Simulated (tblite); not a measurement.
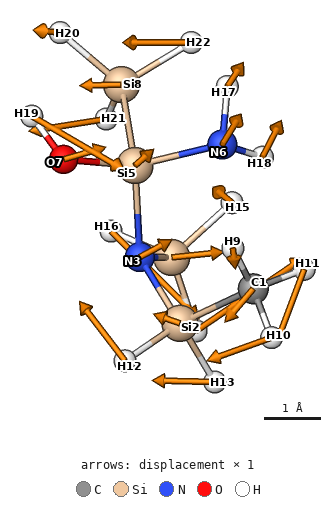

This is a relaxation of CH14N2OSi4. The starting structure is drawn; orange arrows show the displacements, at their true length. The two geometries are superimposed by the best rigid fit.

Style: ball-and-stick. Shown from a free direction.

The calculation used tblite, GFN2-xTB geometry optimisation, gas phase. 

Question: Atoms of which element are displaced furthest, and by how much?

Answer: Hydrogen: up to 2.52 Å, against 0.98 Å for silicon.

Question: Describe the change and its energy.

Answer: Over 231 geometry steps the energy falls by 30.8 kcal/mol. The largest move after the best rigid fit is that of an H atom, 2.52 Å. By element the largest moves are H 2.52 Å, Si 0.98 Å, N 0.88 Å, C 0.82 Å, O 0.82 Å. Some distances before and after: Si–Si 3.308 → 4.035 Å, O–Si 1.712 → 1.627 Å, Si–Si 2.233 → 2.293 Å, H–N 1.062 → 1.008 Å. Among the angles between lasting bonds that change: N–Si–Si 105.9° → 119.8°, Si–N–H 104.9° → 117.4°, Si–O–H 111.1° → 120.4°. Among other motions, groups turn about O–Si by about 170°. Cost: 2.9 s on 1 thread of Intel(R) Xeon(R) 6975P-C, with other jobs on the host.
